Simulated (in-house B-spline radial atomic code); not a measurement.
All numbers are computed, not measured: scalar-relativistic (spin-free one-electron X2C) PBEsol, spin-polarised, spherical fractional occupations, Fermi nucleus, basis-set limit (an in-house B-spline radial code). The occupation of the 6s shell is varied from Pt ([Xe] 4f14 5d9 6s1 (high spin)) to Pt with charge -0.8 ([Xe] 4f14 5d9 6s1.8 (5d: 5 up, 4 down, 6s: 1 up, 0.8 down)), with spherical fractional occupations. Wanted, and plotted below: the total energy less the straight line between the end points, and the eigenvalue of 6s↓.

The curve is convex (below the straight line), with the largest deviation among the points computed, −0.46 eV, at 0.4. The eigenvalue, which is the slope of the energy (Janak's theorem), moves from −4.45 eV at 0.1 to −0.488 eV at 0.8. Convexity is the delocalisation error: fractional charges are too low in energy. One end point is itself fractional, so the deviation from the line between whole numbers would be larger.

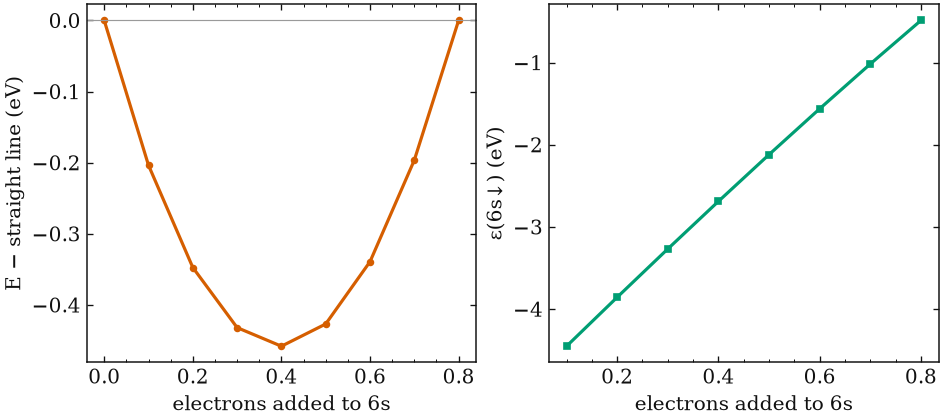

Timing: 9 timed runs behind this took 0.27 to 0.39 s of wall time each (median 0.27 s), on one thread (processor not recorded).
